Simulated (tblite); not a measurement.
## Frequency calculation, with input and output: C5H15OPSi2

The run: frequency calculation of C5H15OPSi2, SMILES P[SiH2][SiH2]OC1CCCC1. Method and program: GFN2-xTB harmonic vibrations, gas phase (tblite 0.8.0).

It belongs to a series of runs on one base structure; here: N replaced by P.

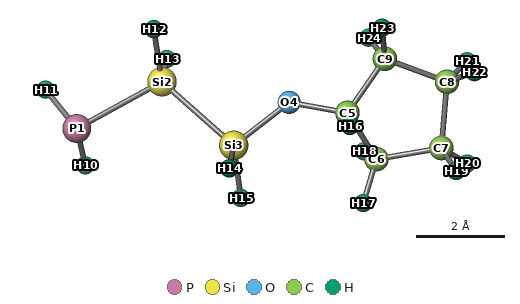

**Figure 1.** The structure (ball-and-stick view, seen at a tilt; atoms are numbered from 1 in the order of the input).

## Input
```
{"job": {"kind": "ir", "xc": "GFN2-xTB", "basis": "xTB"}, "charge": 0, "multiplicity": 1}
P      5.262986     0.174146     0.508977
Si     3.364591    -0.568699    -0.425177
Si     1.625135     0.364094     0.753600
O      0.395267    -0.371658     0.006248
C     -0.972526    -0.304205     0.285521
C     -1.583759     1.075651     0.049334
C     -3.079785     0.789286    -0.048537
C     -3.186835    -0.606129    -0.693615
C     -1.772497    -1.203898    -0.660758
H      5.143882     1.463182     0.031322
H      6.071049    -0.198811    -0.541992
H      3.509903    -2.031861    -0.350988
H      3.396895    -0.285403    -1.872899
H      1.589082     0.089171     2.200768
H      1.506715     1.832651     0.673258
H     -1.133267    -0.602877     1.329621
H     -1.334778     1.778529     0.842208
H     -1.196949     1.461832    -0.894548
H     -3.514503     0.775063     0.951482
H     -3.600707     1.548865    -0.629064
H     -3.549262    -0.536562    -1.718154
H     -3.887001    -1.230190    -0.139458
H     -1.762708    -2.243395    -0.339335
H     -1.302662    -1.149019    -1.643330
```

The first line tells a small driver script what to run in tblite; the rest is the geometry in Å.

Machine: 1 CPU thread, shared host.

Launch command:
```bash
OMP_NUM_THREADS=1 python <driver script> task.json out
```

## The program's output
```
mode    cm-1     km/mol
  1     -36.7      0.02
  2      20.6      1.03
  3      29.6      0.10
  4      48.5      0.85
  5      66.1      0.64
  6     106.4      7.58
  7     112.4      1.26
  8     141.9      0.99
  9     188.0      1.26
 10     333.3      6.50
 11     346.3     38.21
 12     434.9      9.72
 13     452.3      4.75
 14     461.2      8.43
 15     511.3     17.55
 16     515.8      9.02
 17     546.4      6.97
 18     605.4     82.36
 19     614.5    392.08
 20     619.7     13.76
 21     672.5     66.34
 22     701.5    287.21
 23     759.1    121.20
 24     801.0      8.94
 25     808.3    247.88
 26     824.3     72.93
 27     857.1    108.99
 28     861.4     25.54
 29     939.9     48.39
 30     959.4      1.54
 31     991.2      1.79
 32    1012.3      2.38
 33    1025.0      8.22
 34    1120.5     10.85
 35    1129.2      3.22
 36    1144.4    292.52
 37    1156.7      7.05
 38    1176.2      3.50
 39    1187.9     36.41
 40    1196.7      2.57
 41    1226.4      0.29
 42    1272.4      0.76
 43    1282.5      3.16
 44    1306.9      5.15
 45    1312.4      3.36
 46    1319.3      2.49
 47    1341.3     35.23
 48    1478.9      0.38
 49    1488.3      0.03
 50    1492.5      1.37
 51    1510.3      0.97
 52    2115.1    134.69
 53    2139.6    363.13
 54    2167.1    176.66
 55    2178.4    216.11
 56    2327.0    130.18
 57    2424.1    135.10
 58    2884.2     57.44
 59    2980.1      0.42
 60    2990.3      3.61
 61    2994.7      8.67
 62    3006.8     74.19
 63    3008.2     35.37
 64    3014.0     67.24
 65    3017.0     60.89
 66    3020.1     40.63
```

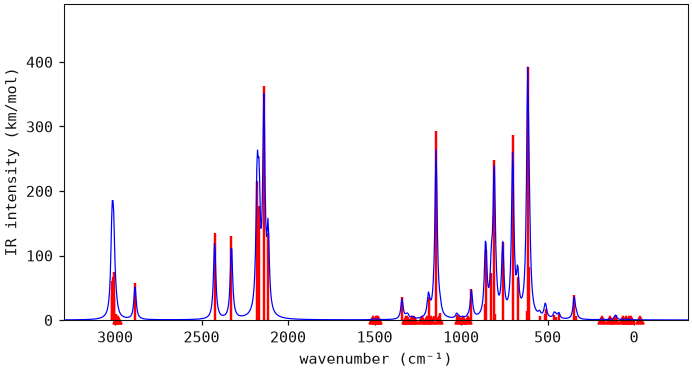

**Figure 2.** Harmonic infrared spectrum, unscaled: sticks (degenerate modes added up, dark ones marked on the axis) with a Lorentzian envelope of 16 cm⁻¹ full width, scaled to the tallest stick; imaginary modes are drawn at negative wavenumbers. 66 modes from 37i to 3020 cm⁻¹, 1 imaginary beyond 8i (37i cm⁻¹): not a clean minimum; so soft a mode can be a shallow saddle, an incomplete relaxation or noise of the force constants. The strongest line is at 614 cm⁻¹ (392 km/mol).

## Results in brief

- outcome: converged
- total energy: −774.3690 eV
- zero-point energy: 115.4760 kcal/mol
- wall time: 2.7 s
- peak memory: 0.18 GiB

Hardware: one thread of Arm Neoverse N1. The machine was shared with other jobs.
